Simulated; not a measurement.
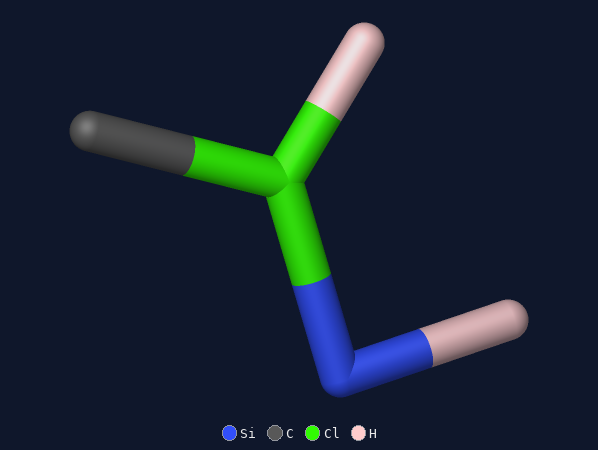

Starting geometry of the run.

Input file:

```yaml
crystal:
  periodic: [false, false, false]
  atoms:
    - {symbol: Si, position_ang: [-0.396641, 0.709860, -1.128269]}
    - {symbol: C, position_ang: [2.082623, -0.360256, 0.444275]}
    - {symbol: Cl, position_ang: [0.318700, -0.154161, 0.229261]}
    - {symbol: H, position_ang: [-1.836469, 0.452500, -0.611501]}
    - {symbol: H, position_ang: [-0.277095, -0.758360, 1.253406]}
basis:
  gaussian: {orbitals: def2-SVPD}
total_charge: -1
hamiltonian: {xc: pbe, dispersion: d4}
relax: {f_tol: 0.03, max_steps: 250}
```

Command:

```sh
dft run in.yaml --threads 2 --pin off --events-out ev --progress --plain --max-ram 4352MiB
```

Result (its end):

```
mean field -21444.04373230 eV, -788.0540718671 hartree, gradient 2.5e-5 eV, S^2 0.000000; 3 other end points of the search recorded, 0 dependent functions left out
the calculation of the forces begins
reference -21444.04377448 eV, -788.0540734172 hartree; 20, 20 occupied and 67, 67 virtual orbitals, 801 factors
Total energy: -21444.20427211 eV, -788.0599715965 hartree
Atom 0 at    -0.599870     0.874432    -1.382069 Å, force     0.000433    -0.000426     0.000574 eV/Å
Atom 1 at     2.276405    -0.372927     0.451423 Å, force     0.001642     0.002127    -0.003419 eV/Å
Atom 2 at     0.679452    -0.169258     0.229101 Å, force    -0.003997    -0.002578     0.004270 eV/Å
Atom 3 at    -1.702166     0.335726    -0.430544 Å, force     0.002662     0.000816    -0.001325 eV/Å
Atom 4 at    -0.762702    -0.778390     1.319261 Å, force    -0.000739     0.000061    -0.000101 eV/Å
Dipole moment:    -0.140101     0.142023    -0.221616 e Å
```

The run behind this (5 atoms in its input) needed 7.5 s (wall time) on 2 threads of Intel Xeon 6975P-C. The host was shared, so the time is rough. The program was a development build.
